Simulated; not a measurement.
# SiBNH5 radical: two torsions

Aim: map the energy of BH5NSi, SMILES BN[SiH2], spin multiplicity 2 over two coordinates, and find its wells, ridges and stiffness.

Computed with an electronic-structure code. Level: UKS BHLYP-D4/def2-SVP.

### Step 1. The system as given

SMILES `BN[SiH2]`, 8 atoms, charge 0, spin multiplicity 2.

Atoms are counted from 1 here; the program's logs count them from 0.

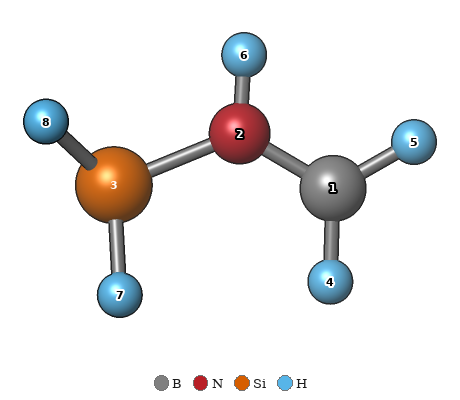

The starting geometry (boron grey, nitrogen red, silicon orange, hydrogen blue); atoms are numbered from 1 in the order of the file.

As a file:

```
B    -0.4663    1.0584   -0.7261
N    -0.2844    0.2585    0.4268
Si    0.2576   -1.4309    0.4850
H    -0.1732    0.5949   -1.8139
H    -0.9024    2.1897   -0.6141
H    -0.5639    0.6657    1.3270
H     1.0028   -1.7209   -0.7898
H     1.1299   -1.6155    1.7052
```

This geometry comes from a loose relaxation at PBE in a small basis, which is not shown.

### Step 2. Geometry optimisation

File input.yaml:

```yaml
crystal:
  periodic: [false, false, false]
  atoms:
    - { symbol: B, position_ang: [-0.466324, 1.05836, -0.726129] }
    - { symbol: "N", position_ang: [-0.284435, 0.258536, 0.426791] }
    - { symbol: Si, position_ang: [0.257648, -1.430854, 0.485024] }
    - { symbol: H, position_ang: [-0.17323, 0.594871, -1.81392] }
    - { symbol: H, position_ang: [-0.902439, 2.189732, -0.614129] }
    - { symbol: H, position_ang: [-0.563927, 0.66572, 1.327049] }
    - { symbol: H, position_ang: [1.002811, -1.720903, -0.789839] }
    - { symbol: H, position_ang: [1.129897, -1.61547, 1.705163] }
magnetization:
  spin_polarized: true
  initial_magnetization: 1
basis:
  gaussian: { orbitals: def2-SVP }
hamiltonian:
  xc: { name: BHLYP }
  dispersion: d4
output:
  forces: true
relax:
  f_tol: 0.003
  max_steps: 120
```

The run is started by

```sh
> dft run input.yaml --threads 1 --pin off --max-ram 2560MiB --backend cpu --events-out ev --progress --plain --runs-dir out
```

What it wrote, cut to the lines that bear on the results:

```text
Warning: RAYON_NUM_THREADS=1 ignored (pool sized by the plan → 1); use --threads N
[...]
Functional definition: BHLYP
[...]
772 factors; integrals over basis functions are off by at most 3.9e-4 eV
[...]
mean field -10119.74262255 eV, -371.8936819707 hartree, gradient 2.6e-5 eV, S^2 0.751744; 0 other end points of the search recorded, 0 dependent functions left out
[...]
reference -10119.74278915 eV, -371.8936880933 hartree; 16, 15 occupied and 55, 56 virtual orbitals, 772 factors
relax step   1: F+E_penalty+E_count = -10119.90716447 eV  Δ(F+E_penalty+E_count) = +0.000e0 eV  max|allowed force component| = 7.071e-1 eV/Å  Δτ_max = 0.0000 Å  (28 SCF iters, accepted)
[...]
relax step   3: F+E_penalty+E_count = -10119.94411633 eV  Δ(F+E_penalty+E_count) = -2.829e-3 eV  max|allowed force component| = 1.069e-1 eV/Å  Δτ_max = 0.0134 Å  (29 SCF iters, accepted)
[...]
relax step   5: F+E_penalty+E_count = -10119.94496572 eV  Δ(F+E_penalty+E_count) = -2.463e-4 eV  max|allowed force component| = 2.012e-2 eV/Å  Δτ_max = 0.0037 Å  (27 SCF iters, accepted)
[...]
relax step   7: F+E_penalty+E_count = -10119.94501128 eV  Δ(F+E_penalty+E_count) = -3.088e-5 eV  max|allowed force component| = 1.209e-2 eV/Å  Δτ_max = 0.0033 Å  (25 SCF iters, accepted)
[...]
relax step   9: F+E_penalty+E_count = -10119.94504881 eV  Δ(F+E_penalty+E_count) = -1.637e-5 eV  max|allowed force component| = 3.194e-3 eV/Å  Δτ_max = 0.0017 Å  (22 SCF iters, accepted)
[...]
relax step  10: F+E_penalty+E_count = -10119.94505564 eV  Δ(F+E_penalty+E_count) = -6.827e-6 eV  max|allowed force component| = 3.065e-3 eV/Å  Δτ_max = 0.0043 Å  (25 SCF iters, accepted)
[...]
relax step  11: F+E_penalty+E_count = -10119.94505901 eV  Δ(F+E_penalty+E_count) = -3.365e-6 eV  max|allowed force component| = 1.313e-3 eV/Å  Δτ_max = 0.0013 Å  (21 SCF iters, accepted)
772 factors; integrals over basis functions are off by at most 3.7e-4 eV
mean field -10119.77971594 eV, -371.8950451278 hartree, gradient 3.4e-5 eV, S^2 0.751693; 1 other end points of the search recorded, 0 dependent functions left out
[...]
reference -10119.77988102 eV, -371.8950511944 hartree; 16, 15 occupied and 55, 56 virtual orbitals, 772 factors
Total energy: -10119.94522409 eV, -371.9011274399 hartree
Atom 0 at    -0.466648     1.046543    -0.718573 Å, force    -0.000324     0.000186    -0.000075 eV/Å
Atom 1 at    -0.276880     0.254160     0.420119 Å, force    -0.000502    -0.000704     0.000593 eV/Å
Atom 2 at     0.259231    -1.412457     0.473898 Å, force    -0.000053     0.000546     0.001313 eV/Å
Atom 3 at    -0.197814     0.596199    -1.798523 Å, force     0.000260    -0.000342    -0.000232 eV/Å
Atom 4 at    -0.891203     2.163306    -0.603410 Å, force    -0.000050     0.000338     0.000214 eV/Å
Atom 5 at    -0.539151     0.666831     1.303274 Å, force     0.000688    -0.000098    -0.000994 eV/Å
Atom 6 at     1.018075    -1.702999    -0.764101 Å, force     0.000296     0.000424     0.000022 eV/Å
Atom 7 at     1.094390    -1.611592     1.687326 Å, force    -0.000314    -0.000351    -0.000841 eV/Å
Dipole moment:    -0.019137    -0.071488     0.283647 e Å
```

Run time: 25 s. Hardware: 1 thread of Intel Xeon Platinum 8488C (Sapphire Rapids), shared host; peak memory 0.18 GiB.

Relaxation path:

```csv
step,energy from step 1 (eV),largest force component (eV/Å)
1,0.0000,0.7071
2,-0.0341,0.2645
3,-0.0370,0.1069
4,-0.0376,0.0650
5,-0.0378,0.0201
6,-0.0378,0.0267
7,-0.0378,0.0121
8,-0.0379,0.0091
9,-0.0379,0.0032
10,-0.0379,0.0031
11,-0.0379,0.0013
```

Bond lengths before and after, largest changes first:

```csv
bond,before (Å),after (Å),change (Å)
Si3–H8,1.511,1.486,-0.025
Si3–H7,1.505,1.481,-0.024
N2–Si3,1.775,1.752,-0.024
B1–H4,1.218,1.201,-0.018
B1–H5,1.218,1.200,-0.017
N2–H6,1.027,1.009,-0.017
B1–N2,1.415,1.400,-0.015
```

### Step 3. The grid

The axes are (1) dihedral B1–N2–Si3–H7: 18 values from −180 to 160 °, periodic; (2) dihedral H4–B1–N2–Si3: 18 values from −180 to 160 °, periodic.

Nothing else is relaxed (all other coordinates rigid). Energies count from the relaxed molecule at the same level. Points are written as (first, second).

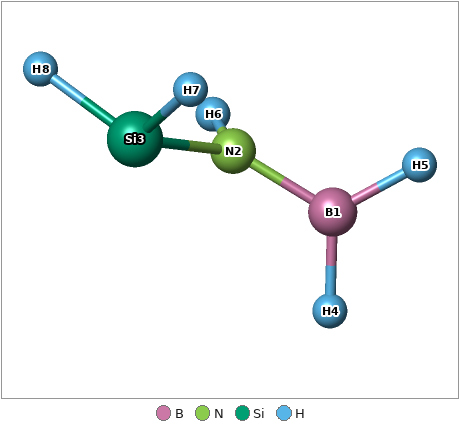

The geometry at (60°, 80°).

Below, 3 of the grid's runs; all are launched alike.

### Step 4. The run at (60°, 80°)

File input.yaml:

```yaml
crystal:
  periodic: [false, false, false]
  atoms:
    - { symbol: B, position_ang: [-0.466648, 1.046543, -0.718573] }
    - { symbol: "N", position_ang: [-0.27688, 0.25416, 0.420119] }
    - { symbol: Si, position_ang: [1.229152, -0.04773, 1.261931] }
    - { symbol: H, position_ang: [-0.197814, 0.596199, -1.798523] }
    - { symbol: H, position_ang: [-0.891203, 2.163306, -0.60341] }
    - { symbol: H, position_ang: [-1.08411, -0.250679, 0.755624] }
    - { symbol: H, position_ang: [1.771672, 1.246453, 1.734862] }
    - { symbol: H, position_ang: [0.972047, -0.979092, 2.391539] }
magnetization:
  spin_polarized: true
  initial_magnetization: 1
basis:
  gaussian: { orbitals: def2-SVP }
hamiltonian:
  xc: { name: BHLYP }
  dispersion: d4
output:
  forces: true
```

The run is started by

```sh
> dft run input.yaml --threads 1 --pin off --max-ram 2560MiB --backend cpu --events-out ev --progress --plain --runs-dir out
```

What it wrote, cut to the lines that bear on the results:

```text
Warning: RAYON_NUM_THREADS=1 ignored (pool sized by the plan → 1); use --threads N
[...]
[... 1 set-up line as earlier in the session ...]
[...]
712 factors; integrals over basis functions are off by at most 1.3e-3 eV
[...]
mean field -10118.57337595 eV, -371.8507129510 hartree, gradient 3.5e-5 eV, S^2 0.752864; 0 other end points of the search recorded, 0 dependent functions left out
[...]
reference -10118.57354606 eV, -371.8507192022 hartree; 16, 15 occupied and 55, 56 virtual orbitals, 712 factors
Total energy: -10118.73785210 eV, -371.8567573378 hartree
Atom 0 at    -0.466648     1.046543    -0.718573 Å, force    -0.274351     0.707110    -1.119547 eV/Å
Atom 1 at    -0.276880     0.254160     0.420119 Å, force     0.738948    -1.242665     1.738471 eV/Å
Atom 2 at     1.229152    -0.047730     1.261931 Å, force    -0.326792    -0.111403    -0.382622 eV/Å
Atom 3 at    -0.197814     0.596199    -1.798523 Å, force     0.155210     0.240378    -0.255186 eV/Å
Atom 4 at    -0.891203     2.163306    -0.603410 Å, force    -0.230132     0.138153    -0.218798 eV/Å
Atom 5 at    -1.084110    -0.250679     0.755624 Å, force    -0.084274     0.092073     0.137306 eV/Å
Atom 6 at     1.771672     1.246453     1.734862 Å, force     0.140699     0.057759     0.106338 eV/Å
Atom 7 at     0.972047    -0.979092     2.391539 Å, force    -0.119306     0.118596    -0.005961 eV/Å
Dipole moment:    -0.193757    -0.151080     0.105552 e Å
```

It took 1.7 s on 1 thread of Intel Xeon Platinum 8488C (Sapphire Rapids), shared host; peak memory 0.17 GiB.

That is 1.21 eV from the zero.

### Step 5. Grid point (−100°, −140°)

File input.yaml:

```yaml
crystal:
  periodic: [false, false, false]
  atoms:
    - { symbol: B, position_ang: [-0.466648, 1.046543, -0.718573] }
    - { symbol: "N", position_ang: [-0.27688, 0.25416, 0.420119] }
    - { symbol: Si, position_ang: [-1.325366, 0.140397, 1.818566] }
    - { symbol: H, position_ang: [-0.197814, 0.596199, -1.798523] }
    - { symbol: H, position_ang: [-0.891203, 2.163306, -0.60341] }
    - { symbol: H, position_ang: [0.590855, -0.2592, 0.470554] }
    - { symbol: H, position_ang: [-0.761897, 0.981816, 2.899037] }
    - { symbol: H, position_ang: [-2.691111, 0.584318, 1.434864] }
magnetization:
  spin_polarized: true
  initial_magnetization: 1
basis:
  gaussian: { orbitals: def2-SVP }
hamiltonian:
  xc: { name: BHLYP }
  dispersion: d4
output:
  forces: true
```

The run is started by

```sh
> dft run input.yaml --threads 1 --pin off --max-ram 2560MiB --backend cpu --events-out ev --progress --plain --runs-dir out
```

What it wrote, cut to the lines that bear on the results:

```text
Warning: RAYON_NUM_THREADS=1 ignored (pool sized by the plan → 1); use --threads N
[...]
[... 1 set-up line as earlier in the session ...]
[...]
711 factors; integrals over basis functions are off by at most 1.3e-3 eV
[...]
mean field -10119.20934775 eV, -371.8740844833 hartree, gradient 5.1e-5 eV, S^2 0.751701; 0 other end points of the search recorded, 0 dependent functions left out
[...]
reference -10119.20951448 eV, -371.8740906105 hartree; 16, 15 occupied and 55, 56 virtual orbitals, 711 factors
Total energy: -10119.37535234 eV, -371.8801850397 hartree
Atom 0 at    -0.466648     1.046543    -0.718573 Å, force    -0.058635     0.163500    -0.507944 eV/Å
Atom 1 at    -0.276880     0.254160     0.420119 Å, force     0.136035    -0.048471     0.932228 eV/Å
Atom 2 at    -1.325366     0.140397     1.818566 Å, force     0.336023     0.413809    -0.201465 eV/Å
Atom 3 at    -0.197814     0.596199    -1.798523 Å, force     0.488521     0.252774    -0.089993 eV/Å
Atom 4 at    -0.891203     2.163306    -0.603410 Å, force    -0.559955    -0.107999    -0.133566 eV/Å
Atom 5 at     0.590855    -0.259200     0.470554 Å, force    -0.332084    -0.614617    -0.366633 eV/Å
Atom 6 at    -0.761897     0.981816     2.899037 Å, force    -0.120557    -0.050737     0.334401 eV/Å
Atom 7 at    -2.691111     0.584318     1.434864 Å, force     0.110651    -0.008259     0.032971 eV/Å
Dipole moment:     0.135701    -0.203333     0.187652 e Å
```

It took 1.8 s on 1 thread of Intel Xeon Platinum 8488C (Sapphire Rapids), shared host; peak memory 0.17 GiB.

That is 0.57 eV from the zero.

### Step 6. Point (20°, 0°)

File input.yaml:

```yaml
crystal:
  periodic: [false, false, false]
  atoms:
    - { symbol: B, position_ang: [-0.466648, 1.046543, -0.718573] }
    - { symbol: "N", position_ang: [-0.27688, 0.25416, 0.420119] }
    - { symbol: Si, position_ang: [0.330683, -1.387572, 0.479307] }
    - { symbol: H, position_ang: [-0.197814, 0.596199, -1.798523] }
    - { symbol: H, position_ang: [-0.891203, 2.163306, -0.60341] }
    - { symbol: H, position_ang: [-0.58409, 0.647742, 1.297479] }
    - { symbol: H, position_ang: [1.06523, -1.663209, -0.776625] }
    - { symbol: H, position_ang: [1.208085, -1.534561, 1.670152] }
magnetization:
  spin_polarized: true
  initial_magnetization: 1
basis:
  gaussian: { orbitals: def2-SVP }
hamiltonian:
  xc: { name: BHLYP }
  dispersion: d4
output:
  forces: true
```

The run is started by

```sh
> dft run input.yaml --threads 1 --pin off --max-ram 2560MiB --backend cpu --events-out ev --progress --plain --runs-dir out
```

What it wrote, cut to the lines that bear on the results:

```text
Warning: RAYON_NUM_THREADS=1 ignored (pool sized by the plan → 1); use --threads N
[...]
[... 1 set-up line as earlier in the session ...]
[...]
713 factors; integrals over basis functions are off by at most 1.1e-3 eV
[...]
mean field -10119.77649722 eV, -371.8949268418 hartree, gradient 3.6e-5 eV, S^2 0.751693; 0 other end points of the search recorded, 0 dependent functions left out
[...]
reference -10119.77666241 eV, -371.8949329127 hartree; 16, 15 occupied and 55, 56 virtual orbitals, 713 factors
Total energy: -10119.94206316 eV, -371.9010112782 hartree
Atom 0 at    -0.466648     1.046543    -0.718573 Å, force    -0.004611    -0.003795    -0.005380 eV/Å
Atom 1 at    -0.276880     0.254160     0.420119 Å, force    -0.052160    -0.022945    -0.021706 eV/Å
Atom 2 at     0.330683    -1.387572     0.479307 Å, force    -0.024863    -0.013295     0.008621 eV/Å
Atom 3 at    -0.197814     0.596199    -1.798523 Å, force     0.045578     0.020580     0.004343 eV/Å
Atom 4 at    -0.891203     2.163306    -0.603410 Å, force    -0.042563    -0.014341    -0.001995 eV/Å
Atom 5 at    -0.584090     0.647742     1.297479 Å, force     0.075782     0.030996     0.010969 eV/Å
Atom 6 at     1.065230    -1.663209    -0.776625 Å, force     0.002032     0.012102     0.005710 eV/Å
Atom 7 at     1.208085    -1.534561     1.670152 Å, force     0.000806    -0.009302    -0.000563 eV/Å
Dipole moment:    -0.025437    -0.074062     0.281008 e Å
```

Run time: 1.7 s. Hardware: 1 thread of Intel Xeon Platinum 8488C (Sapphire Rapids), shared host; peak memory 0.17 GiB.

On the map this point reads 0.0032 eV.

### Step 7. The map

324 points were computed. Energies in eV, from the relaxed molecule at the same level; the table lists every other line.

```tsv
dihedral H4–B1–N2–Si3 (°) ↓, dihedral B1–N2–Si3–H7 (°) →	−180	−140	−100	−60	−20	20	60	100	140
140	0.40	0.37	0.40	0.49	0.45	0.36	0.40	0.48	0.47
100	1.16	1.11	1.16	1.27	1.20	1.10	1.16	1.28	1.28
60	0.95	0.89	0.98	1.04	0.93	0.88	0.92	1.02	1.05
20	0.20	0.16	0.23	0.28	0.20	0.15	0.18	0.24	0.26
−20	0.12	0.09	0.13	0.21	0.16	0.08	0.12	0.18	0.17
−60	0.80	0.77	0.80	0.91	0.86	0.76	0.81	0.91	0.89
−100	1.23	1.17	1.25	1.34	1.23	1.16	1.21	1.33	1.35
−140	0.53	0.49	0.57	0.62	0.52	0.48	0.51	0.58	0.61
−180	0.05	0.01	0.07	0.13	0.07	0.00	0.04	0.09	0.10
```

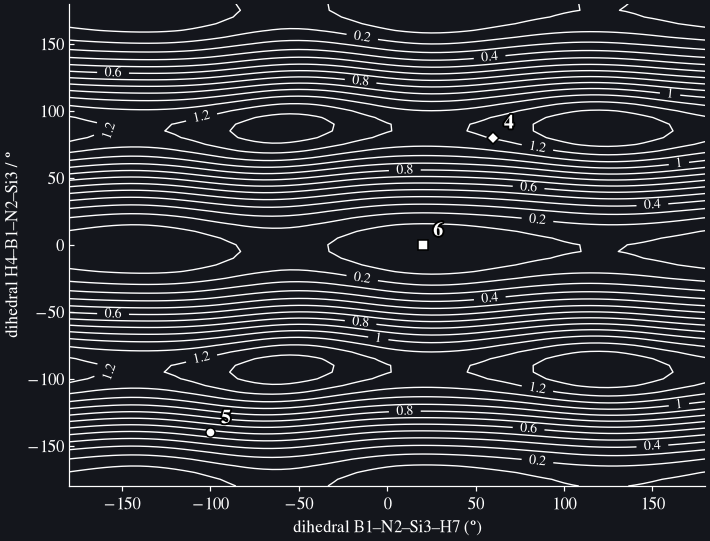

The map; numbers mark the steps of this session that print a point's run. Drawn: contour lines labelled in eV. Between grid points the surface is interpolated.

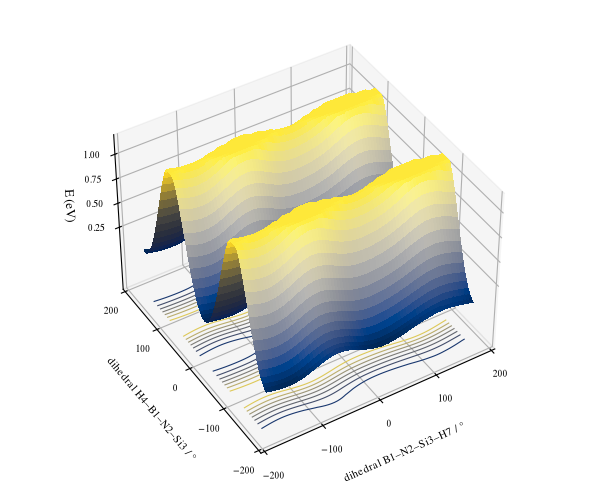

The same map in relief. In the figure: a relief with its contours projected below, the highest walls cut off.

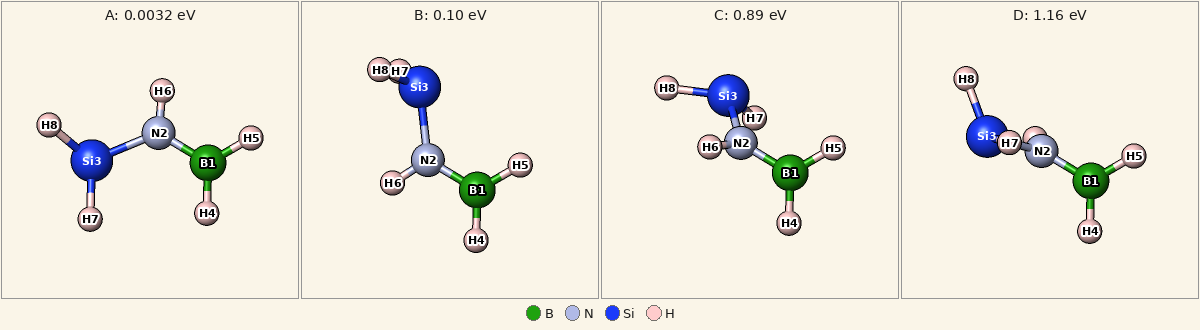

Structures on the grid, at one scale: A at (20°, 0°); B at (120°, −180°); C at (40°, −120°); D at (20°, 80°).

On the same grid, dipole moment (D):

```
dihedral H4–B1–N2–Si3 (°) ↓, dihedral B1–N2–Si3–H7 (°) →  −180  −140  −100   −60   −20    20    60   100   140
                                                     140  1.40  1.31  1.35  1.60  1.52  1.37  1.40  1.38  1.35
                                                     100  1.28  1.22  1.22  1.46  1.29  1.18  1.27  1.16  1.13
                                                      60  1.30  1.25  1.38  1.52  1.27  1.22  1.31  1.22  1.23
                                                      20  1.45  1.41  1.51  1.62  1.44  1.36  1.44  1.41  1.41
                                                     −20  1.46  1.38  1.43  1.63  1.54  1.41  1.45  1.43  1.41
                                                     −60  1.33  1.25  1.27  1.54  1.44  1.27  1.32  1.28  1.25
                                                    −100  1.26  1.19  1.24  1.45  1.23  1.19  1.28  1.12  1.11
                                                    −140  1.38  1.35  1.48  1.58  1.35  1.28  1.38  1.33  1.34
                                                    −180  1.46  1.41  1.49  1.63  1.50  1.40  1.46  1.43  1.43
```

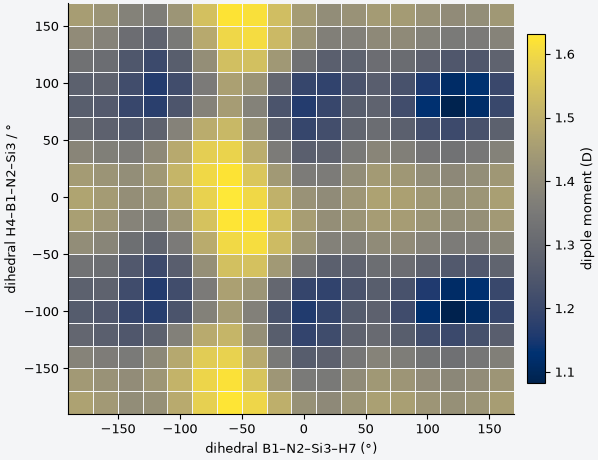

The dipole moment over the grid. In the figure: one coloured cell a grid point.

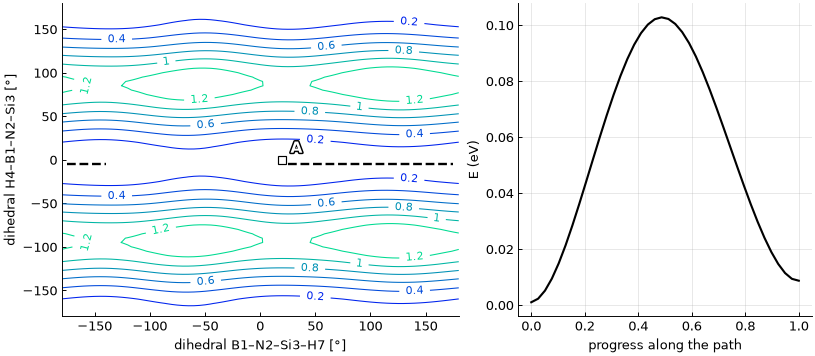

The easiest path on the interpolated surface, from its minimum near A. The picture shows contour lines labelled in eV, a line along the lowest path, the energy along the path at the right. Between grid points the surface is interpolated.

### Step 8. Results

| quantity | value |
| --- | --- |
| lowest point | (20°, 0°), 0.0032 eV |
| highest computed point | (120°, 80°), 1.37 eV above the lowest |
| dipole moment (D) | 1.08 at (120°, −100°) to 1.63 at (−60°, 0°); 1.40 at the lowest point |
| time for the whole task | 11 min on 1 thread, shared host |

The lowest computed point is at (20°, 0°), 0.0032 eV from the relaxed molecule at the same level; the map holds 4 wells of about this depth. No other kind of well shows on this grid. The highest computed point, (120°, 80°), lies 1.37 eV above the lowest. On the interpolated surface the easiest way out of the lowest well to the well at (−140°, 0°) passes a barrier of about 0.1 eV. Round the minimum the two coordinates are nearly uncoupled.
